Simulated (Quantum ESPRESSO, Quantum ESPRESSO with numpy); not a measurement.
# Si (6H polytype, cell built by hand): band edges, effective masses and transport, part 8 of 8

Wanted: the gap, valleys, effective masses and constant-relaxation-time transport of Si (6H polytype, cell built by hand).

Quantum ESPRESSO 7.5; DFT PBEsol, scalar-relativistic, plane waves, GBRV ultrasoft pseudopotentials.

So far. Step 6 (Bands along a path): The path shows an indirect gap of 0.47 eV (valence top at Γ, conduction bottom between Γ and M). The least direct gap is 1.28 eV. Step 9 (Effective masses): The refined gap is 0.465 eV, within a few meV of the value on the ground-state mesh.

This is not the structure that Si takes at ambient pressure and room temperature (diamond type); it is a model or a phase of other conditions.

## Step 10: Boltzmann transport at constant relaxation time (continued)

Rigid bands, constant relaxation time; rows that the mesh does not resolve are left out; y agrees with x. Transport, by row, the first 40 of 48 rows:

```tsv
T (K)	doping (cm^-3, + holes)	mu - E_VBM (eV)	S x (uV/K)	S z (uV/K)	sigma/tau x (1/(Ω m s))	sigma/tau z (1/(Ω m s))	kappa_e/tau x (W/(m K s))	kappa_e/tau z (W/(m K s))	S² sigma/tau x (W/(m K² s))	S² sigma/tau z (W/(m K² s))	R_H, B along z (cm³/C)	Lorenz number (1e-8 V²/K²)	conductivity mass (m_e)	minority/majority carriers	mean S with tau ~ 1/DOS (uV/K)
300	-1.00e21	0.7183	-30.8	-31.8	1.08e20	4.17e19	7.62e14	2.80e14	1.02e11	4.21e10	-0.00192	2.33	0.328	2.10e-14	-19.5
300	-3.00e20	0.5592	-79.8	-77.5	3.66e19	1.32e19	2.34e14	8.68e13	2.33e11	7.95e10	-0.0044	2.14	0.294	3.20e-11	-57.7
300	-1.00e20	0.4901	-152.2	-157.1	1.27e19	4.57e18	6.93e13	2.35e13	2.93e11	1.13e11	-0.0106	1.81	0.283	1.40e-9	-135.3
300	-3.00e19	0.4456	-251.6	-262.7	3.85e18	1.32e18	1.89e13	6.17e12	2.44e11	9.14e10	-0.032	1.62	0.281	2.60e-8	-239.3
300	-1.00e19	0.4136	-345.7	-358.5	1.29e18	4.35e17	6.09e12	1.97e12	1.54e11	5.59e10	-0.0933	1.57	0.281	2.70e-7	-334.4
300	-3.00e18	0.3813	-449.3	-462.7	3.86e17	1.30e17	1.81e12	5.83e11	7.80e10	2.78e10	-0.308	1.55	0.281	3.20e-6	-438.3
300	-1.00e18	0.3525	-543.9	-557.4	1.29e17	4.32e16	6.01e11	1.95e11	3.81e10	1.34e10	-0.922	1.55	0.281	2.90e-5	-533
300	-1.00e17	0.2929	-739.5	-749.1	1.30e16	4.34e15	7.89e10	3.59e10	7.08e9	2.43e9	-9.11	2.14	0.28	0.0029	-721.9
300	1.00e17	0.1416	649.6	653.3	6.02e15	5.24e15	7.07e10	3.80e10	2.54e9	2.23e9	89.6	3.46	0.491	0.0029	628.2
300	1.00e18	0.0817	463	459.6	5.98e16	5.22e16	3.07e11	2.44e11	1.28e10	1.10e10	9.08	1.66	0.492	2.80e-5	432.9
300	3.00e18	0.0522	368.4	364.8	1.80e17	1.57e17	9.22e11	7.38e11	2.45e10	2.09e10	3.01	1.66	0.489	3.00e-6	337.8
300	1.00e19	0.0172	264.6	260.8	6.11e17	5.32e17	3.20e12	2.55e12	4.28e10	3.62e10	0.885	1.7	0.482	2.30e-7	232.8
300	3.00e19	-0.0226	172.3	167.1	1.88e18	1.63e18	1.06e13	8.28e12	5.59e10	4.56e10	0.279	1.82	0.47	1.70e-8	136.4
300	1.00e20	-0.0905	92	78.4	6.10e18	5.05e18	4.08e13	3.02e13	5.17e10	3.10e10	0.0698	2.16	0.49	3.60e-10	40.4
300	3.00e20	-0.1865	57.2	46.5	1.56e19	1.05e19	1.11e14	7.44e13	5.09e10	2.27e10	0.018	2.37	0.609	2.90e-12	14.9
300	1.00e21	-0.3567	33.8	21.5	4.40e19	2.03e19	3.14e14	1.55e14	5.04e10	9.40e9	0.00707	2.41	0.781	1.20e-15	16.6
600	-1.00e21	0.7114	-63.2	-57.7	1.06e20	3.92e19	1.39e15	4.68e14	4.22e11	1.31e11	-0.00197	2.16	0.338	6.10e-8	-36.7
600	-3.00e20	0.543	-136.5	-137.7	3.52e19	1.29e19	3.93e14	1.42e14	6.56e11	2.44e11	-0.00494	1.85	0.304	5.30e-6	-111.2
600	-1.00e20	0.4548	-222.2	-224.5	1.21e19	4.39e18	1.24e14	4.43e13	5.98e11	2.21e11	-0.013	1.7	0.295	8.80e-5	-196.8
600	-3.00e19	0.3819	-322.7	-325.5	3.68e18	1.32e18	3.77e13	1.40e13	3.83e11	1.40e11	-0.0411	1.72	0.293	0.0012	-297.2
600	-1.00e19	0.3225	-410.4	-407	1.25e18	4.50e17	1.73e13	8.35e12	2.10e11	7.45e10	-0.118	2.43	0.29	0.011	-375.4
600	-3.00e18	0.2644	-457.2	-401.5	4.32e17	1.64e17	1.96e13	1.30e13	9.02e10	2.64e10	-0.281	8.48	-	0.1	-347.3
600	-1.00e18	0.2288	-382.9	-227.9	2.48e17	1.07e17	2.94e13	1.86e13	3.64e10	5.55e9	-0.211	21.4	-	0.41	-148.7
600	-1.00e17	0.208	-256.6	-46.8	1.99e17	9.83e16	3.55e13	2.00e13	1.31e10	2.15e8	0.154	30.5	-	0.91	26.8
600	1.00e17	0.2031	-218	-2.2	1.93e17	9.86e16	3.66e13	1.99e13	9.17e9	494000	0.283	32	-	0.91	66.4
600	1.00e18	0.1822	-27.6	172.3	1.83e17	1.10e17	3.82e13	1.80e13	1.40e8	3.26e9	0.929	33	-	0.41	209
600	3.00e18	0.1463	240.3	327.3	2.38e17	1.72e17	3.04e13	1.23e13	1.37e10	1.85e10	1.42	18.8	-	0.1	313.3
600	1.00e19	0.0866	325.5	321.1	6.03e17	4.77e17	1.75e13	8.17e12	6.39e10	4.92e10	0.704	4.27	0.507	0.011	281.2
600	3.00e19	0.0232	258.1	239.7	1.74e18	1.38e18	2.41e13	1.45e13	1.16e11	7.91e10	0.242	2.14	0.521	0.0011	195.3
600	1.00e20	-0.0618	170.9	147.7	5.58e18	4.18e18	7.19e13	4.52e13	1.63e11	9.11e10	0.0668	2.05	0.551	6.20e-5	99.7
600	3.00e20	-0.1686	111.2	86.3	1.51e19	9.76e18	2.05e14	1.21e14	1.86e11	7.27e10	0.0199	2.22	0.636	2.60e-6	43.5
600	1.00e21	-0.3494	65.5	53.2	4.35e19	2.09e19	6.00e14	3.33e14	1.87e11	5.91e10	0.00695	2.37	0.783	2.40e-8	31.5
900	-1.00e21	0.6969	-94.2	-87.5	1.02e20	3.66e19	1.90e15	6.79e14	9.03e11	2.81e11	-0.00206	2.07	0.352	1.40e-5	-54.8
900	-3.00e20	0.5143	-176.4	-174.8	3.37e19	1.23e19	5.45e14	1.93e14	1.05e12	3.75e11	-0.0055	1.79	0.318	4.80e-4	-143.6
900	-1.00e20	0.4031	-262.7	-260.2	1.16e19	4.24e18	1.99e14	7.79e13	8.03e11	2.87e11	-0.0149	1.93	0.309	0.006	-228
900	-3.00e19	0.3055	-335	-311.7	3.85e18	1.44e18	1.39e14	7.50e13	4.32e11	1.40e11	-0.0401	4.3	-	0.066	-273.7
900	-1.00e19	0.2427	-311.7	-228.4	1.97e18	8.05e17	1.94e14	1.11e14	1.92e11	4.20e10	-0.0504	11.7	-	0.32	-182.3
900	-3.00e18	0.2119	-240.9	-118	1.54e18	6.91e17	2.35e14	1.25e14	8.93e10	9.62e9	-0.0239	17.5	-	0.7	-76.3
900	-1.00e18	0.2025	-208.9	-77.3	1.46e18	6.78e17	2.46e14	1.27e14	6.35e10	4.05e9	-0.00789	19.2	-	0.89	-39.7
900	-1.00e17	0.1982	-193	-58.4	1.42e18	6.74e17	2.50e14	1.28e14	5.30e10	2.30e9	5.88e-4	19.8	-	0.99	-23
```

Mean of the diagonal. The Seebeck coefficient by p-type doping:

```tsv
p-type doping (cm^-3)	300 K (μV/K)	600 K (μV/K)	900 K (μV/K)
1.0e17	651	-146	-144
1.0e18	462	39	-126
3.0e18	367	269	-85.8
1.0e19	263	324	49.5
3.0e19	171	252	215
1.0e20	87.5	163	210
3.0e20	53.6	103	147
1.0e21	29.7	61.4	91.9
```

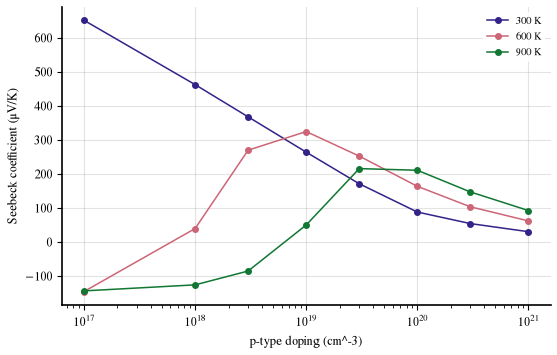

Seebeck coefficient, plotted against p-type doping.

The density of states has structure finer than the step of the table below, so its rows give means over 0.2 eV, whole bins alone (the curve runs from -1.5 to 1.96 eV). Peaks (eV: height): -1.46: 7.26, 1.50: 7.26.

Table of density of states by energy, zero at the valence-band maximum; means over each step:

```tsv
energy (eV)	density of states (states/eV/cell)
-1.4	6.30
-1.2	4.62
-1.0	3.45
-0.8	2.55
-0.6	1.87
-0.4	1.35
-0.2	0.735
0.0	0.122
0.2	0
0.4	0.120
0.6	0.960
0.8	1.45
1.0	2.56
1.2	4.37
1.4	5.84
1.6	6.86
1.8	6.26
```

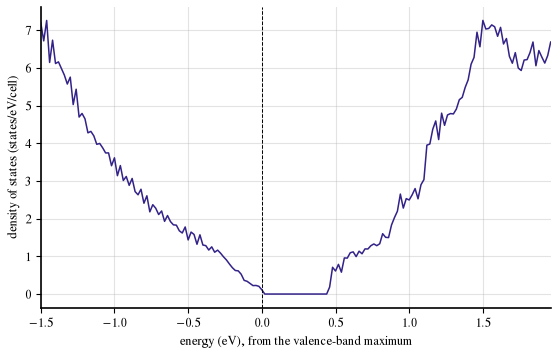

Density of states, plotted against energy.

The hot, lightly doped rows show conduction by both carriers. Its onset is set by the gap, which a semilocal level does not get right.

Settings: bands on 18×18×4 points, 760 star functions (5 a point), sums on 125×125×20; no shift of the gap.

The thermal density-of-states mass of electrons, 2.1 mₑ, differs from 2.9 mₑ from the curvature and the valley count: the parabola holds only over less than kT, as along a flat, narrow band, or the sum near the edge is coarse.

## Step 11: Summary of results

```
gap                                                      : 0.465 eV, indirect
valence-band maximum                                     : Γ
conduction-band minimum                                  : Γ–M at 0.87
electron masses (mₑ)                                     : 0.118, 1.58, 3.81
electron valleys                                         : 6
hole masses along [100], from the top branch down (mₑ)   : 0.818, 0.13, 0.699
hole masses along [001], from the top branch down (mₑ)   : 0.634, 0.634, 0.0932
Seebeck coefficient at 300 K, n-type 1e19 cm⁻³ (x, y, z) : -346, -346, -358 µV/K
Seebeck coefficient at 300 K, p-type 1e19 cm⁻³ (x, y, z) : 265, 265, 261 µV/K
```

**Reading.** Si (6H polytype, cell built by hand) has an indirect gap of 0.46 eV at this level, from Γ to Γ–M at 0.87, with conductivity masses of 0.32 mₑ (from the curvature) for electrons and 0.49 mₑ (thermal average) for holes. The conduction valley is strongly anisotropic: its heaviest mass is 32 times its lightest. The valence top is 2-fold degenerate, so holes have several branches whose masses depend on direction. At 1e20 cm⁻³ and 300 K the power factor over τ is larger for electrons, by a factor of 5.2; equal relaxation times are assumed, which favours heavy bands. At low doping and high temperature, carriers excited across this gap cut the Seebeck coefficient and raise the Lorenz number. Between 1e17 and 1e18 cm⁻³ the Seebeck coefficient of electrons falls by 194 µV/K, the (k/e) ln 10 = 198 µV/K a decade of a non-degenerate gas. At 300 K and 1e18 cm⁻³ the electrons give a Lorenz number of 1.55e-8 V²/K², against 1.86e-8 for one parabolic band: bands that are flat along one direction or narrow against kT pull it down (1.49e-8 in two dimensions). Semilocal functionals usually give gaps that are too small, and light masses that are too light along with them. The cell was built by hand with ideal stacking and relaxed free-standing, without a substrate.

Wall times in the study that this comes from, which may hold more runs than are used here (Quantum ESPRESSO's pw.x, PBEsol, Si, 12 atoms, cutoff 40 Ry), all on 4 MPI ranks of Arm Neoverse V1, shared host:

| run | k-mesh | dense mesh | runs | wall time |
| --- | --- | --- | --- | --- |
| SCF | 6×6×1 | – | 1 | 16 s |
| cell relaxation | 9×9×2 | – | 1 | 6.4 min |
| SCF | 9×9×2 | – | 1 | 53 s |
| states at fixed density | 18×18×4 | 18×18×4 | 1 | 3.1 min |
| bands at fixed density | – | – | 4 | 31 s to 4.3 min each |

Each time is that of one step. Some steps read the files of earlier runs, which need not all be listed here.

[Launcher and loader lines and one remark on files are left out of these logs.]

[Logs are printed without paths, hosts, clocks, repeated set-up lines and the standing remarks that a program may print on its own settings, such as how far it seeks lower states.]

[Hosts, paths, dates, database ids (printed as entryN), source tags and the programs' standing remarks are cut or masked in the printed files.]
